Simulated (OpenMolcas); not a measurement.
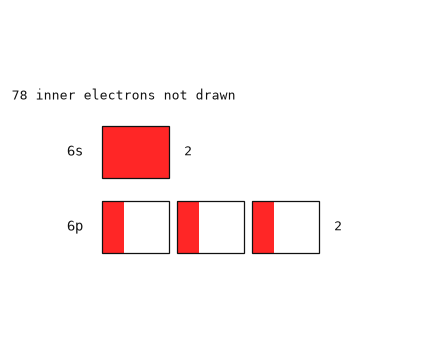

**Figure 1.** The outer shells of the leading configuration of the lowest level: a box for each of the 2l + 1 orbitals, shaded by the share of the shell that is filled, with the electron count at the right.

Multiconfigurational calculation, with input and output: At³⁺

System: At³⁺.
Method: state-averaged CASSCF, active space 2 electrons in the shell 6p, basis ANO-R0, X2C scalar Hamiltonian, spin-orbit coupling by RASSI with atomic mean-field integrals (OpenMolcas).

## Input
```
&GATEWAY
Coord
1

At 0.0 0.0 0.0
Basis=ANO-R0
Group=XYZ
NoMove
AngMom=0.0 0.0 0.0
AMFI
&SEWARD
&RASSCF
FileOrb=start.orb
Symmetry=1
Spin=3
nActEl=2 0 0
Inactive=21 19
Ras2=0 3
CIRoot=3 3 1
SDav=3
CIMx=300
Iter=120 100
PrWF=0.3
OrbListing=Nothing
MaxOrb=0
Atom
>>> COPY $Project.JobIph JOB001
&RASSCF
FileOrb=start.orb
Symmetry=1
Spin=1
nActEl=2 0 0
Inactive=21 19
Ras2=0 3
CIRoot=6 6 1
SDav=6
CIMx=300
Iter=120 100
PrWF=0.3
OrbListing=Nothing
MaxOrb=0
Atom
CIOnly
>>> COPY $Project.JobIph JOB002
&RASSI
NrOfJobIphs=2 3 6
1 2 3
1 2 3 4 5 6
IphNames
JOB001
JOB002
EJob
SpinOrbit
DIPRint=1.0
SOCoupling=1000.0
Subsets=2
MEES
Property=10
'ANGMOM' 1 'ANGMOM' 2 'ANGMOM' 3 'MLTPL  1' 1 'MLTPL  1' 2 'MLTPL  1' 3
'AMFI' 1 'AMFI' 2 'AMFI' 3 'MLTPL  2' 6
SOProperty=3
'ANGMOM' 1 'ANGMOM' 2 'ANGMOM' 3
```

The file start.orb holds starting orbitals from an earlier step. A driver script formed the levels outside the program, from RASSI's spin-orbit matrix and the active-space energies, averaged over the components of each term or state.

Run as:
```bash
OMP_NUM_THREADS=1 MOLCAS_MEM=2252 MOLCAS_PROJECT=a pymolcas a.inp > a.log  # once for each step of the input, in one work folder
```

## Log (extracts)
```
--- SEWARD ---
Basis set label: AT.ANO-R...6S5P3D1F.

      Electronic valence basis set:
      ------------------
      Associated Effective Charge  85.000000 au
      Associated Actual Charge     85.000000 au
      Nuclear Model: Finite nucleus - Gaussian distribution
        Gaussian exponent, Xi/bohr**(-2):  1.36903E+08

      Shell  nPrim  nBasis  Cartesian Spherical Contaminant
         s      25       6        X
         p      22       5        X
         d      14       3                 X
         f       9       1                 X
                  Relativistic X2C integrals
                  Atomic mean-field integrals
--- RASSCF ---
Wave function specifications:
      -----------------------------

      Number of closed shell electrons          80
      Number of electrons in active shells       2
      Max number of holes in RAS1 space          0
      Max nr of electrons in RAS3 space          0
      Number of inactive orbitals               40
      Number of active orbitals                  3
      Number of secondary orbitals               0
      Spin quantum number                      1.0
      State symmetry                             1
Orbital specifications:
      -----------------------

      Symmetry species                           1   2
                                                ag  au
      Frozen orbitals                            0   0
      Inactive orbitals                         21  19
      Active orbitals                            0   3
      RAS1 orbitals                              0   0
      RAS2 orbitals                              0   3
      RAS3 orbitals                              0   0
      Secondary orbitals                         0   0
      Deleted orbitals                           0   0
      Number of basis functions                 21  22
      Number of CSFs                             3
      Number of root(s) required                 3
      Iter CI   SX   CI       RASSCF       Energy    max ROT     max BLB   max BLB  Level Ln srch  Step   QN
          iter iter root      energy       change     param      element    value   shift minimum  type update
 Nr of preliminary CI iterations:   1
      Total energies have been shifted. Add               -22000.00 au
        1   1    5    0  -865.39661225    0.00E+00  -4.14E-03   18  21 2  2.90E-02*  0.00   0.00    SX    NO
        2   1    5    0  -865.39698930   -3.77E-04*  1.99E-04   18  21 2  1.39E-03*  0.00   0.00    SX    NO
        3   1    4    0  -865.39699017   -8.72E-07* -9.65E-06   17  20 2  6.71E-05   0.00   0.00    SX    NO
        4   1    3    0  -865.39699018   -2.04E-09   4.67E-07   17  20 2  3.25E-06   0.00   0.00    SX    NO
      Convergence after  4 iterations
        5   1    3    0  -865.39699018    0.00E+00   4.67E-07   19  22 2  1.57E-07   0.00   0.00    SX    NO
      Natural orbitals and occupation numbers for root  1
      sym 2:   1.000000   0.000000   1.000000
      Natural orbitals and occupation numbers for root  2
      sym 2:   1.000000   1.000000   0.000000
      Natural orbitals and occupation numbers for root  3
      sym 2:   0.000000   1.000000   1.000000
::    RASSCF root number  1 Total energy: -22865.39699018
::    RASSCF root number  2 Total energy: -22865.39699018
::    RASSCF root number  3 Total energy: -22865.39699018
--- RASSCF ---
Wave function specifications:
      -----------------------------

      Number of closed shell electrons          80
      Number of electrons in active shells       2
      Max number of holes in RAS1 space          0
      Max nr of electrons in RAS3 space          0
      Number of inactive orbitals               40
      Number of active orbitals                  3
      Number of secondary orbitals               0
      Spin quantum number                      0.0
      State symmetry                             1
Orbital specifications:
      -----------------------

      Symmetry species                           1   2
                                                ag  au
      Frozen orbitals                            0   0
      Inactive orbitals                         21  19
      Active orbitals                            0   3
      RAS1 orbitals                              0   0
      RAS2 orbitals                              0   3
      RAS3 orbitals                              0   0
      Secondary orbitals                         0   0
      Deleted orbitals                           0   0
      Number of basis functions                 21  22
      Number of CSFs                             6
      Number of root(s) required                 6
      Iter CI   SX   CI       RASSCF       Energy    max ROT     max BLB   max BLB  Level Ln srch  Step   QN
          iter iter root      energy       change     param      element    value   shift minimum  type update
 Nr of preliminary CI iterations:   1
        1   1    0    0-22865.33946446    0.00E+00   0.00E+00   19  21 2 -2.98E-03*  0.00   0.00    SX    NO
      Natural orbitals and occupation numbers for root  1
      sym 2:   1.310466   0.194849   0.494685
      Natural orbitals and occupation numbers for root  2
      sym 2:   1.000042   0.999958   0.000000
      Natural orbitals and occupation numbers for root  3
      sym 2:   1.017762   0.981917   0.000321
::    RASSCF root number  1 Total energy: -22865.35096960
::    RASSCF root number  2 Total energy: -22865.35096960
::    RASSCF root number  3 Total energy: -22865.35096960
::    RASSCF root number  4 Total energy: -22865.35096960
::    RASSCF root number  5 Total energy: -22865.35096960
::    RASSCF root number  6 Total energy: -22865.28193874
--- RASSI ---
SPIN-FREE ENERGIES:
  (Shifted by EMIN (a.u.) =     -22865.3969901765)

 SF State       Relative EMIN(au)   Rel lowest level(eV)    D:o, cm**(-1)      L_eff

     1             0.0000000000        0.0000000000              0.0000         1.0
     2             0.0000000000        0.0000000000              0.0000         1.0
     3             0.0000000000        0.0000000000              0.0000         1.0
     4             0.0460205755        1.2522836549          10100.3488         2.0
     5             0.0460205755        1.2522836549          10100.3488         2.0
     6             0.0460205755        1.2522836549          10100.3488         2.0
     7             0.0460205755        1.2522836549          10100.3488         2.0
     8             0.0460205755        1.2522836549          10100.3488         2.0
     9             0.1150514388        3.1307091381          25250.8721         0.0
     Dipole printing threshold changed to   1.00000000E+00
Eigenvalues of complex Hamiltonian:
   -----------------------------------
  (Shifted by EMIN (a.u.) =     -22865.3969901765)

 SO State       Relative EMIN(au)   Rel lowest level(eV)    D:o, cm**(-1)     J-value

     1            -0.1016983487        0.0000000000              0.0000        -0.0
     2            -0.0319779007        1.8971900389          15301.8696         1.0
     3            -0.0319779007        1.8971900389          15301.8696         0.6
     4            -0.0319779007        1.8971900389          15301.8696         0.6
     5            -0.0067661577        2.5832365179          20835.2076         1.2
     6            -0.0067661577        2.5832365179          20835.2076         1.8
     7            -0.0067661577        2.5832365179          20835.2076         1.1
     8            -0.0067661577        2.5832365179          20835.2076         1.8
     9            -0.0067661577        2.5832365179          20835.2076         1.8
    10             0.0847646339        5.0739162404          40923.8944         1.7
    11             0.0847646339        5.0739162404          40923.8944         1.5
    12             0.0847646339        5.0739162404          40923.8944         1.8
    13             0.0847646339        5.0739162404          40923.8944         1.4
    14             0.0847646339        5.0739162404          40923.8944         1.4
    15             0.1527939860        6.9250892159          55854.6113         0.0
Weights of the five most important spin-orbit-free states for each spin-orbit state.

 SO State  Total energy (au)           Spin-free states, spin, and weights
 -------------------------------------------------------------------------------------------------------
    1        -0.101698       3 1.0  0.2839    1 1.0  0.2839    2 1.0  0.2839    9 0.0  0.1483    8 0.0  0.0000
    2        -0.031978       3 1.0  0.4997    2 1.0  0.4904    1 1.0  0.0099    7 0.0  0.0000    4 0.0  0.0000
    3        -0.031978       1 1.0  0.4959    2 1.0  0.2543    3 1.0  0.2498    9 0.0  0.0000    8 0.0  0.0000
    4        -0.031978       1 1.0  0.4943    2 1.0  0.2552    3 1.0  0.2505    5 0.0  0.0000    4 0.0  0.0000
    5        -0.006766       3 1.0  0.3404    2 1.0  0.1871    5 0.0  0.1603    4 0.0  0.1090    8 0.0  0.0856
    6        -0.006766       1 1.0  0.2997    2 1.0  0.2716    8 0.0  0.2684    5 0.0  0.1452    7 0.0  0.0062
    7        -0.006766       3 1.0  0.3242    2 1.0  0.2199    4 0.0  0.1491    5 0.0  0.1136    7 0.0  0.0964
    8        -0.006766       6 0.0  0.4213    3 1.0  0.2875    1 1.0  0.2854    2 1.0  0.0038    8 0.0  0.0008
    9        -0.006766       1 1.0  0.2942    2 1.0  0.2788    7 0.0  0.2522    4 0.0  0.1624    8 0.0  0.0046
   10         0.084765       8 0.0  0.5650    2 1.0  0.2103    1 1.0  0.1148    3 1.0  0.0982    5 0.0  0.0069
   11         0.084765       7 0.0  0.5669    2 1.0  0.2100    1 1.0  0.1353    3 1.0  0.0780    4 0.0  0.0043
   12         0.084765       6 0.0  0.5754    3 1.0  0.2114    1 1.0  0.2099    2 1.0  0.0021    8 0.0  0.0005
```

## Spin-orbit levels, grouped by J and assigned

| Configuration | Level | E (cm⁻¹) | LS purity (%) | Landé g |
| --- | --- | --- | --- | --- |
| 6p² | ³P₀ | 0 | 85 | – |
| 6p² | ³P₁ | 15,300 | 100 | 1.501 |
| 6p² | ³P₂ | 20,840 | 58 | 1.289 |
| 6p² | ¹D₂ | 40,920 | 58 | 1.212 |
| 6p² | ¹S₀ | 55,850 | 85 | – |

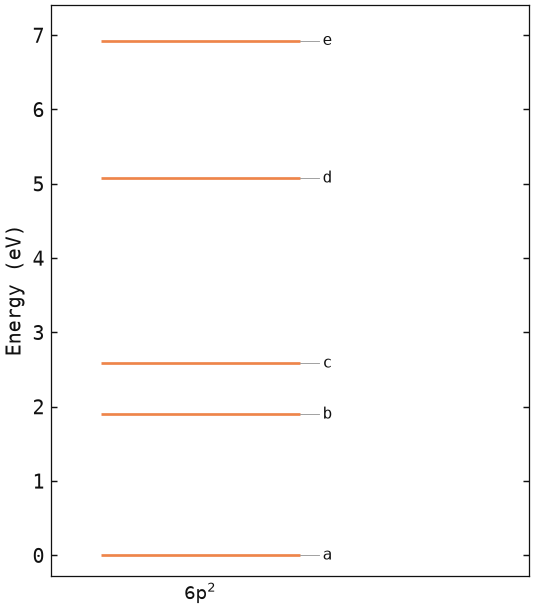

**Figure 2.** The lowest computed levels of At³⁺ (astatine, Z = 85), 5 of them lettered. a: 6p² ³P₀ at 0; b: 6p² ³P₁ at 1.90 eV; c: 6p² ³P₂ at 2.58 eV; d: 6p² ¹D₂ at 5.07 eV; e: 6p² ¹S₀ at 6.93 eV.

## Key numbers

- outcome: converged
- lowest level: 6p² ³P₀
- first excited level: 6p² ³P₁, 15,302 cm⁻¹
- energy of the lowest spin-free term: −22865.39699 hartree
- energy of the lowest spin-orbit level: −22865.49869 hartree
- largest spread among components of a term: 0.0 cm⁻¹
- hardware: 1 thread of Arm Neoverse V1, 24 GiB of memory available, shared host
- wall time: 2.3 s

## Remarks

Without dynamic correlation the splittings between terms come out too large, often by 20 to 50 %. To bear in mind: small basis contracted for the neutral atom, rough for a high charge; spin-orbit splittings of 6p ions too small; only configurations of the active space are included.
